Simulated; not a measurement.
# OCH3 on Ti(0001), fcc start, 2x2 cell: work function, bands and core levels, part 2 of 5

Wanted: core-level shifts and unfolded surface bands for OCH3 on Ti(0001), fcc start, 2x2 cell.

DFT, PBE, plane-wave PAW, default files, scalar-relativistic.

So far: Set-up; The clean face.

## Step 2: The clean face (continued)

The planar mean, electrostatic potential oscillates, so the rows of the table below give means over windows of 2 Å about each position, cut where the curve ends. Its maxima inside the range that stand out by 2 % of the span (Å: eV): 8.6: -0.321, 11.0: -0.0502, 13.3: -1.41. Its minima: 7.5: -12.9, 9.8: -12.7, 12.2: -12.6, 14.4: -12.8.

From the Fermi level. Planar mean, electrostatic potential against z; means over each step:

| z (Å) | planar mean, electrostatic potential (eV) |
| --- | --- |
| 0 | 4.46 |
| 2 | 4.48 |
| 4 | 4.44 |
| 6 | 0.950 |
| 8 | -7.01 |
| 10 | -7.58 |
| 12 | -7.48 |
| 14 | -7.68 |
| 16 | 1.50 |
| 18 | 4.37 |
| 20 | 4.41 |

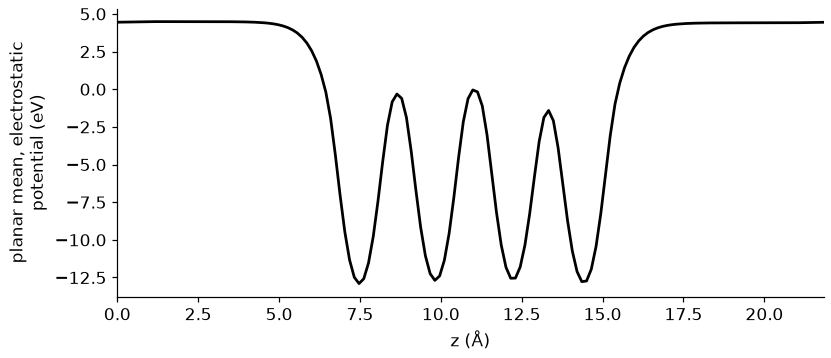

Planar mean, electrostatic potential, plotted against z.

The spectra weight each projected shell by its atomic cross section (Dirac–Hartree–Slater) and angular factor, for unpolarised light with the analyser at 54.7° from the beam. Broadening, on top of any smearing of the DOS itself: a Gaussian of 0.2 eV and a Lorentzian of 0.1 eV plus 0 times the binding energy (full widths), Fermi edge at 20 K. Each atom is damped by exp[−depth/(λ cos θ)], θ = 75° from the normal, λ from the universal curve. Curves are cut 10 eV under the photon energy, above any shell that the free atom's threshold puts out of reach, or at the lower edge of the window: 7.5 eV at 21.2 eV, 7.5 eV at 40.8 eV, 7.5 eV at 600 eV, 7.5 eV at 1486.7 eV and 7.5 eV at 8047.8 eV. Dipole terms alone, which is rough above 3 keV; no background, satellites or final-state effects.

How the area divides among the shells (%):

| shell | 21.2 eV | 40.8 eV | 600 eV | 1486.7 eV | 8047.8 eV |
| --- | --- | --- | --- | --- | --- |
| Ti 4s | 1.0 | 1.0 | 14.3 | 42.8 | 94.0 |
| Ti 4p* | 0.1 | 0.0 | 1.0 | 1.8 | 1.0 |
| Ti 3d | 98.9 | 99.0 | 84.7 | 55.4 | 5.0 |

Cross sections used, in Mb an electron:

| shell | 21.2 eV | 40.8 eV | 600 eV | 1486.7 eV | 8047.8 eV |
| --- | --- | --- | --- | --- | --- |
| Ti 4s | 0.081 | 0.061 | 0.0013 | 2.3e-4 | 4.7e-6 |
| Ti 4p* | 0.049 | 0.013 | 5.1e-4 | 5.3e-5 | 2.8e-7 |
| Ti 3d | 2.5 | 2.0 | 0.0024 | 9.2e-5 | 7.8e-8 |

At the Fermi level the DOS is 8.18 states/eV a cell, and on the broadened curves Ti 3d holds 85 % of the total there.

## Step 3: Relaxation

System of this step: Ti16H3CO. The cell holds 21 atoms: 3 H, 1 C, 1 O and 16 Ti. Cell: a = 5.880 Å, b = 5.880 Å, c = 24.925 Å, α = 90.0°, β = 90.0°, γ = 60.0°. It derives from Ti. How the cell was made: adsorbate; added: OCH3; site: fcc; coverage 0.25 monolayer; cell: 2x2; on one face. Regions: ad, 5 atoms (3 H, 1 C and 1 O); L1, 4 atoms (4 Ti); L2, 4 atoms (4 Ti); L3, 4 atoms (4 Ti); rest, 4 atoms (4 Ti). Vacuum lies along c.

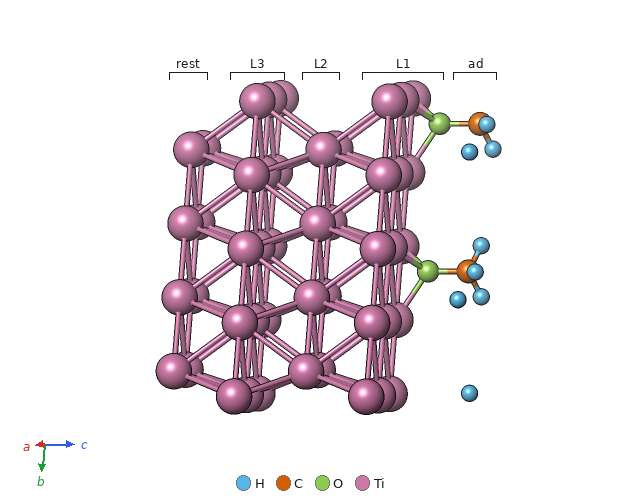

The cell of this step (hydrogen blue, carbon orange, oxygen green, titanium pink). Bonds to atoms that aren't drawn are left out. 1×2×1 cells are drawn. Some periodic images of atoms are drawn too.

Levels and vacuum steps follow bond lengths, so the atoms are relaxed first. 8 atoms are held to stand for the bulk. A dipole correction cancels the field between unlike faces.

File input.yaml:

```yaml
crystal:
  lattice:
    - [5.88, 0.0, 0.0]
    - [2.94, 5.0922293743, 0.0]
    - [0.0, 0.0, 24.925]
  atoms:
    - { symbol: H, position: [0.34255464, 0.166666667, 0.699097292] }
    - { symbol: H, position: [0.992751558, 0.341442769, 0.699097292] }
    - { symbol: H, position: [0.169557871, 0.991890565, 0.699097292] }
    - { symbol: C, position: [0.167585072, 0.166666667, 0.683851555] }
    - { symbol: O, position: [0.168296027, 0.166666667, 0.626880642] }
    - { symbol: Ti, position: [0.0, 0.0, 0.580742227] }
    - { symbol: Ti, position: [0.5, 0.0, 0.580742227] }
    - { symbol: Ti, position: [0.0, 0.5, 0.580742227] }
    - { symbol: Ti, position: [0.5, 0.5, 0.580742227] }
    - { symbol: Ti, position: [0.833333333, 0.333333333, 0.487462387] }
    - { symbol: Ti, position: [0.333333333, 0.333333333, 0.487462387] }
    - { symbol: Ti, position: [0.833333333, 0.833333333, 0.487462387] }
    - { symbol: Ti, position: [0.333333333, 0.833333333, 0.487462387] }
    - { symbol: Ti, position: [0.0, 0.0, 0.394182548] }
    - { symbol: Ti, position: [0.5, 0.0, 0.394182548] }
    - { symbol: Ti, position: [0.0, 0.5, 0.394182548] }
    - { symbol: Ti, position: [0.5, 0.5, 0.394182548] }
    - { symbol: Ti, position: [0.833333333, 0.333333333, 0.300902708] }
    - { symbol: Ti, position: [0.333333333, 0.333333333, 0.300902708] }
    - { symbol: Ti, position: [0.833333333, 0.833333333, 0.300902708] }
    - { symbol: Ti, position: [0.333333333, 0.833333333, 0.300902708] }
kpoints:
  mp_grid: { grid: [6, 6, 1] }
scf:
  occupations: { method: fermi_dirac, width: 0.05 }
  n_extra_bands: 16
hamiltonian:
  xc: pbe
  pseudopotentials: { kind: paw }
output:
  forces: true
  write_potential: true
  volumetric_format: []
efield:
  axis: 3
  dipole_correction: true
relax:
  f_tol: 0.03
  max_steps: 45
  constraints: [{ sites: [13, 14, 15, 16, 17, 18, 19, 20] }]
```

Command:

```bash
$ dft run input.yaml --threads 8 --pin off --max-ram 20480MiB --backend cpu --events-out ev --progress --plain --runs-dir out
```

Numbers of over 12 decimals in the logs are rounded to 6 here.

Log:

```text
[...]
Crystal: 21 atoms, lattice volume = 746.312 Å³
Basis set: ecut = 420 eV, 14543 PW (Γ), exchange–correlation on 80×80×360 points (8 copies of the dense FFT grid, shifted against one another)
Bands: 119, of which v1, the nominal top of the filled ones, is band 103 counted from 1 (102 counted from 0)
Symmetry: 1 space group operations
[...]
k-points: 20 of 36 (time reversal used)
[...]
SCF iter   1: F=—  HF=-40855.875180 eV  |F-HF|=—  |Δ(HF+E_count)|=         —  Δρ=1.80e-2  dr2=5.29e1  ethr=1.77e-3  p=0.219 e·Å  D=5.31e-2 V/Å  ΔV_dip=-1.32 eV  dr2_dipole=2.55e1  V_vac-E_F(+/−)=2.93/4.26 eV  ⟨swp⟩=9.1  Hψ=11494  notcnv=0
[...]
SCF iter   7: F=-40855.471611 eV  HF=-40855.471617 eV  |F-HF|=5.84e-6  |Δ(HF+E_count)|=   1.16e-5  Δρ=2.64e-5  dr2=1.02e-5  ethr=1.10e-8  p=0.244 e·Å  D=5.92e-2 V/Å  ΔV_dip=-1.48 eV  dr2_dipole=9.40e-7  V_vac-E_F(+/−)=3.00/4.47 eV  ⟨swp⟩=13.1  Hψ=22194  notcnv=0
WARN: efield: at this solve's end the planar-averaged density reaches 1.12e-5 e/Å³ inside the ramp window [0.9099, 0.0901] (bound 1e-5 e/Å³); the window's nearer edge stands 5.25 Å from this solve's nearest atom along the axis. Its work functions, free energy, forces, stress, dipole, levels and responses can be off, and this figure does not tell by how much. A short vacuum, a low `basis.ecutwfc` or `basis.ecutrho_ratio` and negative occupations (`scf.occupations.method`) can put density there. See the manual's quickstart, § The vacuum guard
SCF 1 converged in 7 iterations: F = -40855.471611 eV  dr2 = 1.02e-5
  Residual-converged pass: ⟨swp⟩=1.1  Hψ=2468  notcnv=0  max |occ|·‖R‖ = 7.1e-9 eV (tolerance 1.0e-8 eV)  dr2=1.02e-5  dr2_onsite=4.09e-7  max |Δocc| = 4.1e-11
[...]
relax step   1: F+E_penalty+E_count = -40855.47161097 eV  Δ(F+E_penalty+E_count) = +0.000e0 eV  max|allowed force component| = 1.123e0 eV/Å  Δτ_max = 0.0000 Å  (7 SCF iters, dr2 threshold 2.25e-5 eV, accepted)
[...]
SCF iter   1: F=—  HF=-40856.086378 eV  |F-HF|=—  |Δ(HF+E_count)|=         —  Δρ=1.21e-2  dr2=1.06e1  ethr=3.10e-3  p=0.244 e·Å  D=5.92e-2 V/Å  ΔV_dip=-1.48 eV  dr2_dipole=2.13e0  V_vac-E_F(+/−)=3.01/4.48 eV  ⟨swp⟩=5.2  Hψ=5447  notcnv=0
[...]
SCF iter   6: F=-40855.749298 eV  HF=-40855.749311 eV  |F-HF|=1.33e-5  |Δ(HF+E_count)|=   4.68e-5  Δρ=6.13e-5  dr2=4.63e-5  ethr=3.85e-8  p=0.259 e·Å  D=6.29e-2 V/Å  ΔV_dip=-1.57 eV  dr2_dipole=3.58e-7  V_vac-E_F(+/−)=2.92/4.49 eV  ⟨swp⟩=14.1  Hψ=26259  notcnv=0
[...]
SCF 2 converged in 6 iterations: F = -40855.749298 eV  dr2 = 4.63e-5
[...]
relax step   2: F+E_penalty+E_count = -40855.74929799 eV  Δ(F+E_penalty+E_count) = -2.777e-1 eV  max|allowed force component| = 4.317e-1 eV/Å  Δτ_max = 0.1949 Å  (6 SCF iters, dr2 threshold 7.89e-5 eV, accepted)
[...]
SCF iter   6: F=-40855.775801 eV  HF=-40855.775809 eV  |F-HF|=8.56e-6  |Δ(HF+E_count)|=   7.27e-6  Δρ=2.46e-5  dr2=1.16e-5  ethr=5.68e-9  p=0.256 e·Å  D=6.19e-2 V/Å  ΔV_dip=-1.54 eV  dr2_dipole=6.28e-7  V_vac-E_F(+/−)=2.94/4.49 eV  ⟨swp⟩=14.1  Hψ=23323  notcnv=0
[...]
SCF 3 converged in 6 iterations: F = -40855.775801 eV  dr2 = 1.16e-5
[...]
relax step   3: F+E_penalty+E_count = -40855.77580093 eV  Δ(F+E_penalty+E_count) = -2.650e-2 eV  max|allowed force component| = 2.242e-1 eV/Å  Δτ_max = 0.0665 Å  (6 SCF iters, dr2 threshold 1.16e-5 eV, accepted)
[... from here on, the SCF cycles and remarks between the steps are left out ...]
relax step   4: F+E_penalty+E_count = -40855.78093387 eV  Δ(F+E_penalty+E_count) = -5.133e-3 eV  max|allowed force component| = 1.097e-1 eV/Å  Δτ_max = 0.1499 Å  (6 SCF iters, dr2 threshold 7.42e-6 eV, accepted)
relax step   5: F+E_penalty+E_count = -40855.76695883 eV  Δ(F+E_penalty+E_count) = +1.398e-2 eV  max|allowed force component| = 5.417e-1 eV/Å  Δτ_max = 0.1889 Å  (6 SCF iters, dr2 threshold 2.88e-6 eV, rejected (line search))
relax step   6: F+E_penalty+E_count = -40855.78237280 eV  Δ(F+E_penalty+E_count) = -1.439e-3 eV  max|allowed force component| = 1.195e-1 eV/Å  Δτ_max = 0.0595 Å  (7 SCF iters, accepted)
relax step   7: F+E_penalty+E_count = -40855.78400823 eV  Δ(F+E_penalty+E_count) = -1.635e-3 eV  max|allowed force component| = 2.028e-2 eV/Å  Δτ_max = 0.0588 Å  (5 SCF iters, dr2 threshold 3.42e-6 eV, accepted)
relax step   8: F+E_penalty+E_count = -40855.78400927 eV  Δ(F+E_penalty+E_count) = -1.044e-6 eV  max|allowed force component| = 1.962e-2 eV/Å  Δτ_max = 0.0000 Å  (3 SCF iters, accepted)
relax step   9: F+E_penalty+E_count = -40855.77615845 eV  Δ(F+E_penalty+E_count) = +7.851e-3 eV  max|allowed force component| = 4.052e-1 eV/Å  Δτ_max = 0.1467 Å  (7 SCF iters, rejected (line search))
relax step  10: F+E_penalty+E_count = -40855.78440501 eV  Δ(F+E_penalty+E_count) = -3.957e-4 eV  max|allowed force component| = 1.133e-2 eV/Å  Δτ_max = 0.0252 Å  (7 SCF iters, accepted)
relax step  11: F+E_penalty+E_count = -40855.78483165 eV  Δ(F+E_penalty+E_count) = -4.266e-4 eV  max|allowed force component| = 9.440e-2 eV/Å  Δτ_max = 0.0731 Å  (6 SCF iters, accepted)
relax step  12: F+E_penalty+E_count = -40855.78538545 eV  Δ(F+E_penalty+E_count) = -5.538e-4 eV  max|allowed force component| = 3.793e-2 eV/Å  Δτ_max = 0.0137 Å  (5 SCF iters, dr2 threshold 2.97e-6 eV, accepted)
relax step  13: F+E_penalty+E_count = -40855.78569810 eV  Δ(F+E_penalty+E_count) = -3.126e-4 eV  max|allowed force component| = 2.793e-3 eV/Å  Δτ_max = 0.0260 Å  (6 SCF iters, accepted)
relax step  14: F+E_penalty+E_count = -40855.78596294 eV  Δ(F+E_penalty+E_count) = -2.648e-4 eV  max|allowed force component| = 3.556e-2 eV/Å  Δτ_max = 0.0595 Å  (6 SCF iters, accepted)
SCF iter   1: F=—  HF=-40855.786160 eV  |F-HF|=—  |Δ(HF+E_count)|=         —  Δρ=1.44e-3  dr2=8.24e-3  ethr=2.58e-5  p=0.256 e·Å  D=6.20e-2 V/Å  ΔV_dip=-1.55 eV  dr2_dipole=5.02e-4  V_vac-E_F(+/−)=2.94/4.49 eV  ⟨swp⟩=3.0  Hψ=4091  notcnv=0
[...]
SCF iter   6: F=-40855.786061 eV  HF=-40855.786061 eV  |F-HF|=1.16e-8  |Δ(HF+E_count)|=   1.37e-8  Δρ=1.13e-6  dr2=2.67e-8  ethr=4.88e-11  p=0.256 e·Å  D=6.21e-2 V/Å  ΔV_dip=-1.55 eV  dr2_dipole=1.59e-9  V_vac-E_F(+/−)=2.94/4.49 eV  ⟨swp⟩=10.8  Hψ=15652  notcnv=0
[...]
SCF 15 converged in 6 iterations: F = -40855.786061 eV  dr2 = 2.67e-8
relax step  15: F+E_penalty+E_count = -40855.78606080 eV  Δ(F+E_penalty+E_count) = -9.786e-5 eV  max|allowed force component| = 2.939e-2 eV/Å  Δτ_max = 0.0355 Å  (6 SCF iters, accepted)
NSCF: frozen V_eff on 20 k-points
[...]
SCF converged after 6 iterations
Free energy (F): -40855.786061 eV
[...]
Internal energy: -40855.531283 eV  (E = F + TS)
E sigma→0 (E₀):  -40855.658672 eV
Entropy (-TS):   -0.254778 eV (-12.132 meV/atom)
Fermi energy:    3.134780 eV
Dipole field:    D = 0.062079 V/Å  (p = 0.256039 e·Å, saw-weighted, corrected)
Work function:   Φ+ = 2.9395 eV   Φ− = 4.4867 eV
[...]
Vacuum region:   at the solve's end the planar-averaged density reaches 1.00e-5 e/Å³ inside the ramp window [0.9099, 0.0901] (bound 1e-5 e/Å³), and -3.54e-6 e/Å³ on another of its planes
[...]
--- Forces (eV/Å), atoms counted from 1 ---
  atom   1  H     -0.02553230     0.01378502    -0.00725190
  atom   2  H      0.00058196    -0.02938726    -0.00762139
  atom   3  H      0.02475721     0.01504763    -0.00724255
  atom   4  C      0.00016771     0.00041236     0.02074303
  atom   5  O      0.00097584    -0.00010329     0.00698967
  atom   6  Ti    -0.00381435    -0.00059182    -0.00093064
  atom   7  Ti     0.00595852    -0.00399474     0.00039015
  atom   8  Ti    -0.00101441     0.00400955    -0.00034758
  atom   9  Ti    -0.00161675     0.00064430    -0.00117581
  atom  10  Ti    -0.00172455     0.00066176     0.00155907
  atom  11  Ti     0.00291268     0.00210882     0.00074013
  atom  12  Ti    -0.00095148     0.00060081     0.00099868
  atom  13  Ti    -0.00057441    -0.00322252     0.00107487
  atom  14  Ti     0.00937508     0.00529861    -0.60990783
  atom  15  Ti    -0.00908258     0.00541512    -0.60986494
  atom  16  Ti    -0.00025803    -0.01074145    -0.60989582
  atom  17  Ti    -0.00018697     0.00007048    -0.59613075
  atom  18  Ti    -0.02753790     0.01591480     0.61159716
  atom  19  Ti     0.02757533     0.01587408     0.61164738
  atom  20  Ti     0.00000786     0.00000672     0.58284748
  atom  21  Ti    -0.00001193    -0.03181373     0.61164370
  max |Σ_I F_I| component: 1.38e-4 eV/Å
--- Band table (eV; the first three rows and the last of 20) ---
  k-point 0: bands = [... 99 lower, 3.2400, 3.3362, 3.5336, 3.5851, 3.5870, 3.5871, 3.7940, 3.7941, ... 12 higher]
  k-point 1: bands = [... 99 lower, 3.2371, 3.2890, 3.3475, 3.4376, 3.4566, 3.4830, 3.6326, 3.6903, ... 12 higher]
  k-point 2: bands = [... 99 lower, 3.0247, 3.1064, 3.1581, 3.1629, 3.2177, 3.2784, 3.3487, 3.4068, ... 12 higher]
  k-point 19: bands = [... 99 lower, 2.8227, 2.8234, 2.8392, 3.0043, 3.0304, 3.1297, 3.1660, 3.2649, ... 12 higher]
--- Relaxed structure (15 steps of the walk, 13 accepted, 0 SCFs on fresh bases) ---
  F+E_penalty+E_count = -40855.78606080 eV   max|allowed force component| = 2.939e-2 eV/Å
  atoms:
    - { symbol: H, position: [0.370817, 0.066857, 0.701152] }
    - { symbol: H, position: [1.062317, 0.370850, 0.701163] }
    - { symbol: H, position: [0.066821, 1.062347, 0.701168] }
    - { symbol: C, position: [0.166636, 0.166685, 0.686665] }
    - { symbol: O, position: [0.166580, 0.166692, 0.628685] }
    - { symbol: Ti, position: [-0.00203387, -0.00209458, 0.580161] }
    - { symbol: Ti, position: [0.503999, -0.00197418, 0.580154] }
    - { symbol: Ti, position: [-0.00207548, 0.504105, 0.580159] }
    - { symbol: Ti, position: [0.500031, 0.499985, 0.574085] }
    - { symbol: Ti, position: [0.839276, 0.330347, 0.491139] }
    - { symbol: Ti, position: [0.330331, 0.330364, 0.491142] }
    - { symbol: Ti, position: [0.833348, 0.833323, 0.490933] }
    - { symbol: Ti, position: [0.330376, 0.839296, 0.491141] }
    - { symbol: Ti, position: [0.0, 0.0, 0.394183] }
    - { symbol: Ti, position: [0.500000, 0.0, 0.394183] }
    - { symbol: Ti, position: [5.551115123125783e-17, 0.5, 0.394183] }
    - { symbol: Ti, position: [0.500000, 0.5, 0.394183] }
    - { symbol: Ti, position: [0.833333, 0.333333333, 0.300903] }
    - { symbol: Ti, position: [0.333333, 0.333333333, 0.300903] }
    - { symbol: Ti, position: [0.833333, 0.833333, 0.300903] }
    - { symbol: Ti, position: [0.333333333, 0.833333, 0.300903] }
```

Wall time 10 min (8 threads of Arm Neoverse N1, shared host); peak memory 3.9 GiB.

This run has no spin polarisation although its electron count is odd.

The steps of the relaxation:

| step | energy less that of the first step (eV) | largest force component (eV/Å) |
| --- | --- | --- |
| 1 | 0.0000 | 1.1234 |
| 2 | -0.2777 | 0.4317 |
| 3 | -0.3042 | 0.2242 |
| 4 | -0.3093 | 0.1097 |
| 5 | -0.2953 | 0.5417 |
| 6 | -0.3108 | 0.1195 |
| 7 | -0.3124 | 0.0203 |
| 8 | -0.3124 | 0.0196 |
| 9 | -0.3045 | 0.4052 |
| 10 | -0.3128 | 0.0113 |
| 11 | -0.3132 | 0.0944 |
| 12 | -0.3138 | 0.0379 |
| 13 | -0.3141 | 0.0028 |
| 14 | -0.3144 | 0.0356 |
| 15 | -0.3144 | 0.0294 |

Relaxation steps 5, 9 were tried and not accepted.

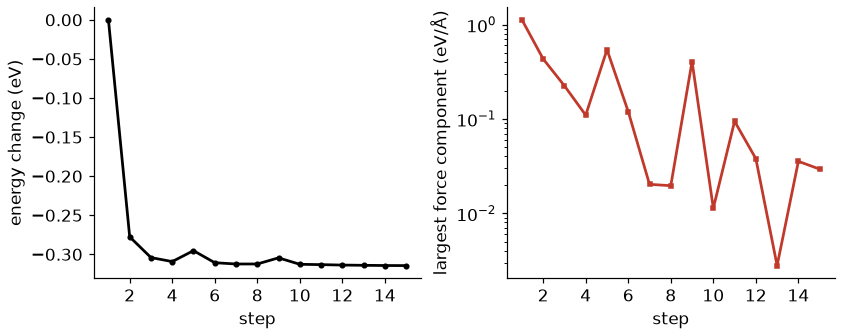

Energy and largest force along the relaxation.

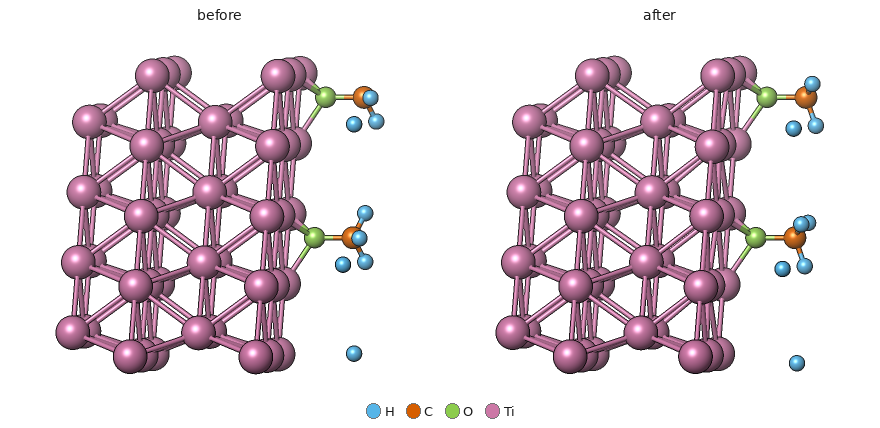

The structure before and after the relaxation, drawn at the same scale. Bonds to atoms that aren't drawn are left out.

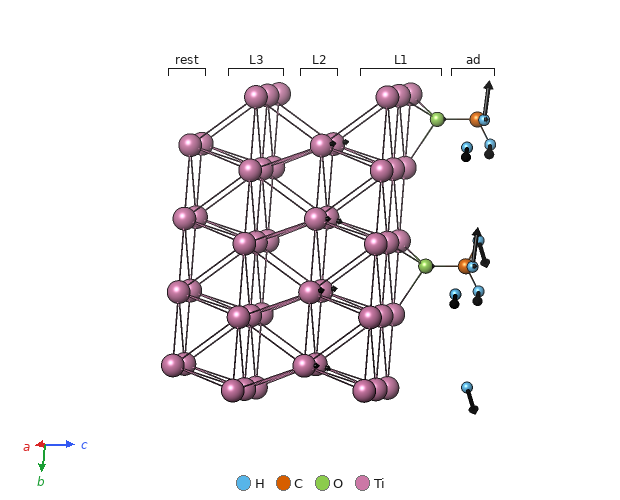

Displacements in the relaxation, exaggerated; the longest in the cell stands for 0.54 Å. Bonds to atoms that aren't drawn are left out. 1×2×1 cells are drawn. Some periodic images of atoms are drawn too.

The atoms that moved most (Å):

| atom | dx | dy | dz | length |
| --- | --- | --- | --- | --- |
| H3 | -0.397 | 0.359 | 0.052 | 0.538 |
| H1 | -0.127 | -0.508 | 0.051 | 0.526 |
| H2 | 0.496 | 0.150 | 0.051 | 0.520 |
| Ti9 | 0.000 | 0.000 | -0.166 | 0.166 |
| Ti11 | -0.026 | -0.015 | 0.092 | 0.097 |
| Ti13 | 0.000 | 0.030 | 0.092 | 0.097 |
| Ti10 | 0.026 | -0.015 | 0.092 | 0.097 |
| Ti12 | 0.000 | 0.000 | 0.086 | 0.086 |

Numbers from this step:

* free energy: -40855.7861 eV
* energy at zero smearing: -40855.6587 eV
* smearing term TS: 0.2548 eV
* Fermi energy: 3.135 eV
* symmetry operations: 1
* work function, upper face: 2.940 eV
* work function, lower face: 4.486 eV

The relaxation ends 15 meV an atom lower, with a largest force component of 0.029 eV/Å on the free atoms. For the work function, upper face, step 2 gave 4.41 eV; this run, with 21 atoms, gives 2.94 eV (-33 %).

[end of part 2 of 5]

[Logs are printed without paths, hosts, clocks, repeated set-up lines and the standing remarks that a program may print on its own settings, such as how far it seeks lower states.]

[Hosts, paths, dates, database ids (printed as entryN), source tags and the programs' standing remarks are cut or masked in the printed files.]

[Maps of the electrostatic potential energy from the program leave out the sawtooth potential of an applied field or a dipole correction, so their vacuum need not be flat; work functions include it.]
